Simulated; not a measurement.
**Molecular dynamics of GaH3ClO2 (part 1 of 4)**

GaH3ClO2, multiplicity 2, computed with UKS PBE/def2-SVP.

It belongs to a series of runs on one base structure; here: dynamics from the highest image of the converged band. Figures and captions count atoms from 1; the log counts them from 0 in places.

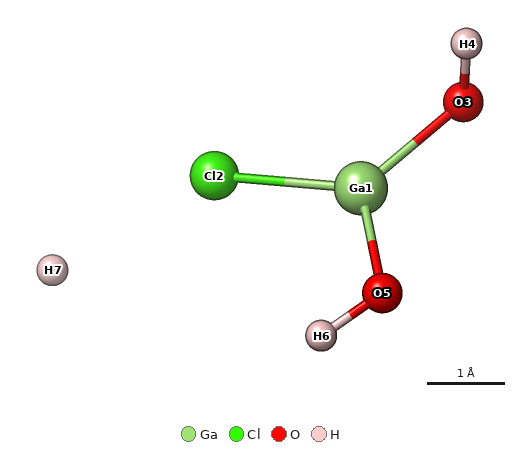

**Figure 1.** The input geometry (ball-and-stick view, seen at a tilt; atoms are numbered from 1 in the order of the input). Sticks mark near contacts. Bond lengths as drawn: Cl–Ga 2.16 Å, Ga–O 1.79 Å and H–O 0.97 to 0.98 Å.

**Results in brief**

| quantity | value |
| --- | --- |
| outcome | finished |
| mean temperature over the second half | 156 K |
| trajectory | 200 steps, 100 fs |
| ensemble | nve |
| temperature in the input | 100.0 K |
| time step | 0.5 fs |
| potential energy (last step) | −69012.5203 eV |
| mean-field energy (last step) | −69012.5203 eV |
| ⟨S²⟩ (last step) | 0.750 |
| largest force (length of the vector) (last step) | 0.579 eV/Å |
| hardware | 4 threads of Arm Neoverse V2, 24 GiB of memory available, shared host |
| wall time | 4.6 min (CPU time 17 min) |
| peak memory | 0.16 GiB |

**Remarks**

So short a trajectory is not equilibrated.

**The input**
```yaml
crystal:
  periodic: [false, false, false]
  atoms:
    - { symbol: Ga, position_ang: [0.126321, -0.28679, -0.12255] }
    - { symbol: Cl, position_ang: [0.20866, -0.620589, 2.011414] }
    - { symbol: O, position_ang: [1.603747, 0.100415, -1.057338] }
    - { symbol: H, position_ang: [2.023403, -0.684694, -1.454366] }
    - { symbol: O, position_ang: [-1.471851, -0.272787, -0.933023] }
    - { symbol: H, position_ang: [-2.18561, -0.448717, -0.290346] }
    - { symbol: H, position_ang: [-0.514471, 0.414561, 4.96981] }
magnetization:
  spin_polarized: true
  initial_magnetization: 1
basis:
  gaussian: { orbitals: def2-SVP }
hamiltonian:
  xc: pbe
md:
  timestep: 0.5
  n_steps: 200
  ensemble: nve
  temperature: 100.0
  initial_velocities: maxwell_boltzmann
  seed: 3276
```

Command:
```bash
dft run input.yaml --threads 4 --pin off --max-ram 5120MiB --backend cpu --events-out ev --progress --plain --runs-dir out
```

**The program's output**
```
Engine: dft, aarch64-unknown-linux-gnu
Functional definition: PBE
  parameter kappa = 0.804
  parameter beta = 0.06672455060314922
  exchange = pbe_x(kappa = kappa, mu = beta*pi^2/3)
  correlation = pbe_c(beta = beta)
1010 factors; their error is unknown
mean field evaluation 1: about -68999.8039 eV, gradient 6.1e1 eV
mean field evaluation 2: about -68866.1485 eV, gradient 1.6e2 eV
mean field evaluation 4: about -69011.1312 eV, gradient 1.8e1 eV
mean field evaluation 8: about -69012.5651 eV, gradient 1.6e-1 eV
mean field evaluation 16: about -69012.5262 eV, gradient 1.4e-4 eV
mean field -69012.52622524 eV, -2536.1635604073 hartree, gradient 4.7e-5 eV, S^2 0.750019; 0 other end points of the search recorded, 0 dependent functions left out
the calculation of the forces begins
reference -69012.52627366 eV, -2536.1635621865 hartree; 34, 33 occupied and 59, 60 virtual orbitals, 1010 factors
md step     0: t =     0.00 fs  T =   100.0 K  F+E_penalty+E_count = -69012.52622524 eV  E_kin = 0.064630 eV  conserved = -69012.46159524 eV  (30 SCF iters)
these checks for a lower state are left out or cut short: starts, cluster_reference, orbital_swaps, neighbouring_geometries, increment
1010 factors; their error is unknown
mean field -69012.52578062 eV, -2536.1635440677 hartree, gradient 2.3e-5 eV, S^2 0.750019; 0 other end points of the search recorded, 0 dependent functions left out
the calculation of the forces begins
reference -69012.52582905 eV, -2536.1635458474 hartree; 34, 33 occupied and 59, 60 virtual orbitals, 1010 factors
md step     1: t =     0.50 fs  T =    99.3 K  F+E_penalty+E_count = -69012.52578062 eV  E_kin = 0.064196 eV  conserved = -69012.46158427 eV  (26 SCF iters)
[... from here on the SCF iterations and repeated set-up lines of each step are left out, up to the last step ...]
md step     2: t =     1.00 fs  T =    97.7 K  F+E_penalty+E_count = -69012.52468059 eV  E_kin = 0.063122 eV  conserved = -69012.46155872 eV  (26 SCF iters)
md step     3: t =     1.50 fs  T =    95.6 K  F+E_penalty+E_count = -69012.52332122 eV  E_kin = 0.061791 eV  conserved = -69012.46153056 eV  (26 SCF iters)
md step     4: t =     2.00 fs  T =    93.8 K  F+E_penalty+E_count = -69012.52214135 eV  E_kin = 0.060629 eV  conserved = -69012.46151200 eV  (26 SCF iters)
md step     5: t =     2.50 fs  T =    92.7 K  F+E_penalty+E_count = -69012.52143128 eV  E_kin = 0.059921 eV  conserved = -69012.46151060 eV  (26 SCF iters)
md step     6: t =     3.00 fs  T =    92.4 K  F+E_penalty+E_count = -69012.52121305 eV  E_kin = 0.059686 eV  conserved = -69012.46152664 eV  (26 SCF iters)
md step     7: t =     3.50 fs  T =    92.3 K  F+E_penalty+E_count = -69012.52123602 eV  E_kin = 0.059683 eV  conserved = -69012.46155305 eV  (27 SCF iters)
md step     8: t =     4.00 fs  T =    92.1 K  F+E_penalty+E_count = -69012.52108852 eV  E_kin = 0.059511 eV  conserved = -69012.46157796 eV  (26 SCF iters)
md step     9: t =     4.50 fs  T =    91.0 K  F+E_penalty+E_count = -69012.52038414 eV  E_kin = 0.058795 eV  conserved = -69012.46158940 eV  (27 SCF iters)
md step    10: t =     5.00 fs  T =    88.8 K  F+E_penalty+E_count = -69012.51894787 eV  E_kin = 0.057367 eV  conserved = -69012.46158075 eV  (27 SCF iters)
md step    11: t =     5.50 fs  T =    85.7 K  F+E_penalty+E_count = -69012.51691685 eV  E_kin = 0.055362 eV  conserved = -69012.46155471 eV  (26 SCF iters)
md step    12: t =     6.00 fs  T =    82.3 K  F+E_penalty+E_count = -69012.51469610 eV  E_kin = 0.053173 eV  conserved = -69012.46152306 eV  (26 SCF iters)
md step    13: t =     6.50 fs  T =    79.3 K  F+E_penalty+E_count = -69012.51277531 eV  E_kin = 0.051274 eV  conserved = -69012.46150127 eV  (27 SCF iters)
md step    14: t =     7.00 fs  T =    77.3 K  F+E_penalty+E_count = -69012.51149097 eV  E_kin = 0.049991 eV  conserved = -69012.46150016 eV  (26 SCF iters)
md step    15: t =     7.50 fs  T =    76.3 K  F+E_penalty+E_count = -69012.51086101 eV  E_kin = 0.049341 eV  conserved = -69012.46151966 eV  (26 SCF iters)
md step    16: t =     8.00 fs  T =    75.9 K  F+E_penalty+E_count = -69012.51058555 eV  E_kin = 0.049037 eV  conserved = -69012.46154888 eV  (27 SCF iters)
md step    17: t =     8.50 fs  T =    75.3 K  F+E_penalty+E_count = -69012.51021304 eV  E_kin = 0.048641 eV  conserved = -69012.46157247 eV  (27 SCF iters)
md step    18: t =     9.00 fs  T =    74.0 K  F+E_penalty+E_count = -69012.50937617 eV  E_kin = 0.047797 eV  conserved = -69012.46157888 eV  (26 SCF iters)
md step    19: t =     9.50 fs  T =    71.8 K  F+E_penalty+E_count = -69012.50797154 eV  E_kin = 0.046406 eV  conserved = -69012.46156567 eV  (27 SCF iters)
md step    20: t =    10.00 fs  T =    69.1 K  F+E_penalty+E_count = -69012.50620065 eV  E_kin = 0.044661 eV  conserved = -69012.46153951 eV  (26 SCF iters)
md step    21: t =    10.50 fs  T =    66.5 K  F+E_penalty+E_count = -69012.50446836 eV  E_kin = 0.042956 eV  conserved = -69012.46151224 eV  (27 SCF iters)
md step    22: t =    11.00 fs  T =    64.5 K  F+E_penalty+E_count = -69012.50319915 eV  E_kin = 0.041704 eV  conserved = -69012.46149543 eV  (30 SCF iters)
md step    23: t =    11.50 fs  T =    63.7 K  F+E_penalty+E_count = -69012.50265537 eV  E_kin = 0.041159 eV  conserved = -69012.46149589 eV  (26 SCF iters)
md step    24: t =    12.00 fs  T =    63.9 K  F+E_penalty+E_count = -69012.50282999 eV  E_kin = 0.041317 eV  conserved = -69012.46151323 eV  (26 SCF iters)
md step    25: t =    12.50 fs  T =    64.8 K  F+E_penalty+E_count = -69012.50345242 eV  E_kin = 0.041912 eV  conserved = -69012.46154007 eV  (26 SCF iters)
md step    26: t =    13.00 fs  T =    65.8 K  F+E_penalty+E_count = -69012.50410508 eV  E_kin = 0.042540 eV  conserved = -69012.46156463 eV  (26 SCF iters)
md step    27: t =    13.50 fs  T =    66.3 K  F+E_penalty+E_count = -69012.50440792 eV  E_kin = 0.042833 eV  conserved = -69012.46157542 eV  (26 SCF iters)
md step    28: t =    14.00 fs  T =    66.0 K  F+E_penalty+E_count = -69012.50419668 eV  E_kin = 0.042630 eV  conserved = -69012.46156654 eV  (25 SCF iters)
md step    29: t =    14.50 fs  T =    65.1 K  F+E_penalty+E_count = -69012.50361215 eV  E_kin = 0.042071 eV  conserved = -69012.46154137 eV  (25 SCF iters)
md step    30: t =    15.00 fs  T =    64.3 K  F+E_penalty+E_count = -69012.50304539 eV  E_kin = 0.041533 eV  conserved = -69012.46151197 eV  (25 SCF iters)
md step    31: t =    15.50 fs  T =    64.1 K  F+E_penalty+E_count = -69012.50295002 eV  E_kin = 0.041456 eV  conserved = -69012.46149358 eV  (26 SCF iters)
md step    32: t =    16.00 fs  T =    65.2 K  F+E_penalty+E_count = -69012.50360884 eV  E_kin = 0.042113 eV  conserved = -69012.46149624 eV  (25 SCF iters)
md step    33: t =    16.50 fs  T =    67.2 K  F+E_penalty+E_count = -69012.50498069 eV  E_kin = 0.043462 eV  conserved = -69012.46151894 eV  (25 SCF iters)
md step    34: t =    17.00 fs  T =    69.9 K  F+E_penalty+E_count = -69012.50671611 eV  E_kin = 0.045166 eV  conserved = -69012.46155015 eV  (25 SCF iters)
md step    35: t =    17.50 fs  T =    72.3 K  F+E_penalty+E_count = -69012.50833364 eV  E_kin = 0.046759 eV  conserved = -69012.46157444 eV  (25 SCF iters)
md step    36: t =    18.00 fs  T =    74.1 K  F+E_penalty+E_count = -69012.50945720 eV  E_kin = 0.047876 eV  conserved = -69012.46158072 eV  (25 SCF iters)
md step    37: t =    18.50 fs  T =    74.9 K  F+E_penalty+E_count = -69012.50998858 eV  E_kin = 0.048421 eV  conserved = -69012.46156723 eV  (25 SCF iters)
md step    38: t =    19.00 fs  T =    75.2 K  F+E_penalty+E_count = -69012.51013683 eV  E_kin = 0.048595 eV  conserved = -69012.46154136 eV  (26 SCF iters)
md step    39: t =    19.50 fs  T =    75.5 K  F+E_penalty+E_count = -69012.51030574 eV  E_kin = 0.048791 eV  conserved = -69012.46151523 eV  (26 SCF iters)
md step    40: t =    20.00 fs  T =    76.4 K  F+E_penalty+E_count = -69012.51090389 eV  E_kin = 0.049403 eV  conserved = -69012.46150043 eV  (25 SCF iters)
md step    41: t =    20.50 fs  T =    78.4 K  F+E_penalty+E_count = -69012.51216293 eV  E_kin = 0.050660 eV  conserved = -69012.46150336 eV  (25 SCF iters)
md step    42: t =    21.00 fs  T =    81.3 K  F+E_penalty+E_count = -69012.51403642 eV  E_kin = 0.052513 eV  conserved = -69012.46152298 eV  (26 SCF iters)
md step    43: t =    21.50 fs  T =    84.6 K  F+E_penalty+E_count = -69012.51621598 eV  E_kin = 0.054665 eV  conserved = -69012.46155122 eV  (29 SCF iters)
md step    44: t =    22.00 fs  T =    87.7 K  F+E_penalty+E_count = -69012.51825908 eV  E_kin = 0.056683 eV  conserved = -69012.46157580 eV  (30 SCF iters)
md step    45: t =    22.50 fs  T =    90.0 K  F+E_penalty+E_count = -69012.51978156 eV  E_kin = 0.058196 eV  conserved = -69012.46158522 eV  (29 SCF iters)
md step    46: t =    23.00 fs  T =    91.4 K  F+E_penalty+E_count = -69012.52063613 eV  E_kin = 0.059062 eV  conserved = -69012.46157422 eV  (30 SCF iters)
md step    47: t =    23.50 fs  T =    92.0 K  F+E_penalty+E_count = -69012.52099203 eV  E_kin = 0.059445 eV  conserved = -69012.46154728 eV  (29 SCF iters)
md step    48: t =    24.00 fs  T =    92.4 K  F+E_penalty+E_count = -69012.52126365 eV  E_kin = 0.059746 eV  conserved = -69012.46151755 eV  (29 SCF iters)
md step    49: t =    24.50 fs  T =    93.5 K  F+E_penalty+E_count = -69012.52190729 eV  E_kin = 0.060407 eV  conserved = -69012.46150053 eV  (29 SCF iters)
md step    50: t =    25.00 fs  T =    95.4 K  F+E_penalty+E_count = -69012.52318387 eV  E_kin = 0.061678 eV  conserved = -69012.46150549 eV  (29 SCF iters)
md step    51: t =    25.50 fs  T =    98.2 K  F+E_penalty+E_count = -69012.52501829 eV  E_kin = 0.063488 eV  conserved = -69012.46152989 eV  (30 SCF iters)
md step    52: t =    26.00 fs  T =   101.3 K  F+E_penalty+E_count = -69012.52703808 eV  E_kin = 0.065477 eV  conserved = -69012.46156086 eV  (30 SCF iters)
md step    53: t =    26.50 fs  T =   104.0 K  F+E_penalty+E_count = -69012.52876987 eV  E_kin = 0.067187 eV  conserved = -69012.46158265 eV  (29 SCF iters)
md step    54: t =    27.00 fs  T =   105.7 K  F+E_penalty+E_count = -69012.52988144 eV  E_kin = 0.068296 eV  conserved = -69012.46158498 eV  (28 SCF iters)
md step    55: t =    27.50 fs  T =   106.4 K  F+E_penalty+E_count = -69012.53034102 eV  E_kin = 0.068773 eV  conserved = -69012.46156761 eV  (29 SCF iters)
md step    56: t =    28.00 fs  T =   106.6 K  F+E_penalty+E_count = -69012.53042297 eV  E_kin = 0.068884 eV  conserved = -69012.46153927 eV  (30 SCF iters)
md step    57: t =    28.50 fs  T =   106.9 K  F+E_penalty+E_count = -69012.53057326 eV  E_kin = 0.069060 eV  conserved = -69012.46151283 eV  (29 SCF iters)
md step    58: t =    29.00 fs  T =   107.9 K  F+E_penalty+E_count = -69012.53120839 eV  E_kin = 0.069709 eV  conserved = -69012.46149956 eV  (30 SCF iters)
md step    59: t =    29.50 fs  T =   109.9 K  F+E_penalty+E_count = -69012.53253764 eV  E_kin = 0.071033 eV  conserved = -69012.46150478 eV  (29 SCF iters)
md step    60: t =    30.00 fs  T =   112.9 K  F+E_penalty+E_count = -69012.53447884 eV  E_kin = 0.072953 eV  conserved = -69012.46152596 eV  (29 SCF iters)
md step    61: t =    30.50 fs  T =   116.3 K  F+E_penalty+E_count = -69012.53669804 eV  E_kin = 0.075144 eV  conserved = -69012.46155366 eV  (29 SCF iters)
md step    62: t =    31.00 fs  T =   119.4 K  F+E_penalty+E_count = -69012.53875863 eV  E_kin = 0.077184 eV  conserved = -69012.46157503 eV  (29 SCF iters)
md step    63: t =    31.50 fs  T =   121.8 K  F+E_penalty+E_count = -69012.54032278 eV  E_kin = 0.078744 eV  conserved = -69012.46157924 eV  (29 SCF iters)
md step    64: t =    32.00 fs  T =   123.4 K  F+E_penalty+E_count = -69012.54131961 eV  E_kin = 0.079757 eV  conserved = -69012.46156291 eV  (30 SCF iters)
md step    65: t =    32.50 fs  T =   124.5 K  F+E_penalty+E_count = -69012.54199597 eV  E_kin = 0.080463 eV  conserved = -69012.46153294 eV  (30 SCF iters)
md step    66: t =    33.00 fs  T =   125.8 K  F+E_penalty+E_count = -69012.54280914 eV  E_kin = 0.081305 eV  conserved = -69012.46150405 eV  (29 SCF iters)
md step    67: t =    33.50 fs  T =   128.0 K  F+E_penalty+E_count = -69012.54420101 eV  E_kin = 0.082710 eV  conserved = -69012.46149134 eV  (30 SCF iters)
md step    68: t =    34.00 fs  T =   131.3 K  F+E_penalty+E_count = -69012.54636802 eV  E_kin = 0.084866 eV  conserved = -69012.46150171 eV  (29 SCF iters)
md step    69: t =    34.50 fs  T =   135.6 K  F+E_penalty+E_count = -69012.54915704 eV  E_kin = 0.087627 eV  conserved = -69012.46152964 eV  (29 SCF iters)
md step    70: t =    35.00 fs  T =   140.2 K  F+E_penalty+E_count = -69012.55214975 eV  E_kin = 0.090589 eV  conserved = -69012.46156046 eV  (30 SCF iters)
md step    71: t =    35.50 fs  T =   144.4 K  F+E_penalty+E_count = -69012.55488636 eV  E_kin = 0.093308 eV  conserved = -69012.46157872 eV  (30 SCF iters)
md step    72: t =    36.00 fs  T =   147.8 K  F+E_penalty+E_count = -69012.55710193 eV  E_kin = 0.095526 eV  conserved = -69012.46157635 eV  (29 SCF iters)
md step    73: t =    36.50 fs  T =   150.5 K  F+E_penalty+E_count = -69012.55885228 eV  E_kin = 0.097297 eV  conserved = -69012.46155552 eV  (29 SCF iters)
md step    74: t =    37.00 fs  T =   153.1 K  F+E_penalty+E_count = -69012.56047961 eV  E_kin = 0.098953 eV  conserved = -69012.46152668 eV  (29 SCF iters)
md step    75: t =    37.50 fs  T =   156.2 K  F+E_penalty+E_count = -69012.56244997 eV  E_kin = 0.100947 eV  conserved = -69012.46150294 eV  (29 SCF iters)
md step    76: t =    38.00 fs  T =   160.4 K  F+E_penalty+E_count = -69012.56514656 eV  E_kin = 0.103652 eV  conserved = -69012.46149451 eV  (28 SCF iters)
md step    77: t =    38.50 fs  T =   165.9 K  F+E_penalty+E_count = -69012.56870751 eV  E_kin = 0.107203 eV  conserved = -69012.46150492 eV  (29 SCF iters)
md step    78: t =    39.00 fs  T =   172.4 K  F+E_penalty+E_count = -69012.57296921 eV  E_kin = 0.111439 eV  conserved = -69012.46152983 eV  (29 SCF iters)
md step    79: t =    39.50 fs  T =   179.4 K  F+E_penalty+E_count = -69012.57753450 eV  E_kin = 0.115976 eV  conserved = -69012.46155870 eV  (29 SCF iters)
md step    80: t =    40.00 fs  T =   186.2 K  F+E_penalty+E_count = -69012.58193934 eV  E_kin = 0.120361 eV  conserved = -69012.46157882 eV  (29 SCF iters)
md step    81: t =    40.50 fs  T =   192.3 K  F+E_penalty+E_count = -69012.58585332 eV  E_kin = 0.124273 eV  conserved = -69012.46158079 eV  (28 SCF iters)
md step    82: t =    41.00 fs  T =   197.5 K  F+E_penalty+E_count = -69012.58922691 eV  E_kin = 0.127663 eV  conserved = -69012.46156354 eV  (29 SCF iters)
md step    83: t =    41.50 fs  T =   202.3 K  F+E_penalty+E_count = -69012.59230957 eV  E_kin = 0.130774 eV  conserved = -69012.46153587 eV  (28 SCF iters)
md step    84: t =    42.00 fs  T =   207.3 K  F+E_penalty+E_count = -69012.59551540 eV  E_kin = 0.134003 eV  conserved = -69012.46151290 eV  (29 SCF iters)
md step    85: t =    42.50 fs  T =   213.0 K  F+E_penalty+E_count = -69012.59919373 eV  E_kin = 0.137686 eV  conserved = -69012.46150814 eV  (29 SCF iters)
md step    86: t =    43.00 fs  T =   219.6 K  F+E_penalty+E_count = -69012.60342505 eV  E_kin = 0.141899 eV  conserved = -69012.46152563 eV  (28 SCF iters)
md step    87: t =    43.50 fs  T =   226.5 K  F+E_penalty+E_count = -69012.60795993 eV  E_kin = 0.146403 eV  conserved = -69012.46155741 eV  (28 SCF iters)
md step    88: t =    44.00 fs  T =   233.3 K  F+E_penalty+E_count = -69012.61233821 eV  E_kin = 0.150750 eV  conserved = -69012.46158846 eV  (31 SCF iters)
md step    89: t =    44.50 fs  T =   239.1 K  F+E_penalty+E_count = -69012.61611832 eV  E_kin = 0.154514 eV  conserved = -69012.46160461 eV  (28 SCF iters)
md step    90: t =    45.00 fs  T =   243.7 K  F+E_penalty+E_count = -69012.61909037 eV  E_kin = 0.157490 eV  conserved = -69012.46160006 eV  (28 SCF iters)
md step    91: t =    45.50 fs  T =   247.2 K  F+E_penalty+E_count = -69012.62136491 eV  E_kin = 0.159786 eV  conserved = -69012.46157910 eV  (29 SCF iters)
md step    92: t =    46.00 fs  T =   250.3 K  F+E_penalty+E_count = -69012.62330694 eV  E_kin = 0.161754 eV  conserved = -69012.46155260 eV  (29 SCF iters)
md step    93: t =    46.50 fs  T =   253.5 K  F+E_penalty+E_count = -69012.62536206 eV  E_kin = 0.163829 eV  conserved = -69012.46153308 eV  (29 SCF iters)
md step    94: t =    47.00 fs  T =   257.4 K  F+E_penalty+E_count = -69012.62785722 eV  E_kin = 0.166328 eV  conserved = -69012.46152945 eV  (27 SCF iters)
md step    95: t =    47.50 fs  T =   262.0 K  F+E_penalty+E_count = -69012.63085863 eV  E_kin = 0.169315 eV  conserved = -69012.46154376 eV  (28 SCF iters)
md step    96: t =    48.00 fs  T =   267.0 K  F+E_penalty+E_count = -69012.63413851 eV  E_kin = 0.172568 eV  conserved = -69012.46157058 eV  (28 SCF iters)
md step    97: t =    48.50 fs  T =   271.8 K  F+E_penalty+E_count = -69012.63726143 eV  E_kin = 0.175662 eV  conserved = -69012.46159900 eV  (28 SCF iters)
md step    98: t =    49.00 fs  T =   275.6 K  F+E_penalty+E_count = -69012.63975862 eV  E_kin = 0.178142 eV  conserved = -69012.46161668 eV  (28 SCF iters)
md step    99: t =    49.50 fs  T =   278.1 K  F+E_penalty+E_count = -69012.64132367 eV  E_kin = 0.179708 eV  conserved = -69012.46161529 eV  (28 SCF iters)
md step   100: t =    50.00 fs  T =   279.1 K  F+E_penalty+E_count = -69012.64194508 eV  E_kin = 0.180350 eV  conserved = -69012.46159499 eV  (29 SCF iters)
md step   101: t =    50.50 fs  T =   279.0 K  F+E_penalty+E_count = -69012.64190640 eV  E_kin = 0.180341 eV  conserved = -69012.46156544 eV  (29 SCF iters)
md step   102: t =    51.00 fs  T =   278.7 K  F+E_penalty+E_count = -69012.64164014 eV  E_kin = 0.180098 eV  conserved = -69012.46154169 eV  (29 SCF iters)
```
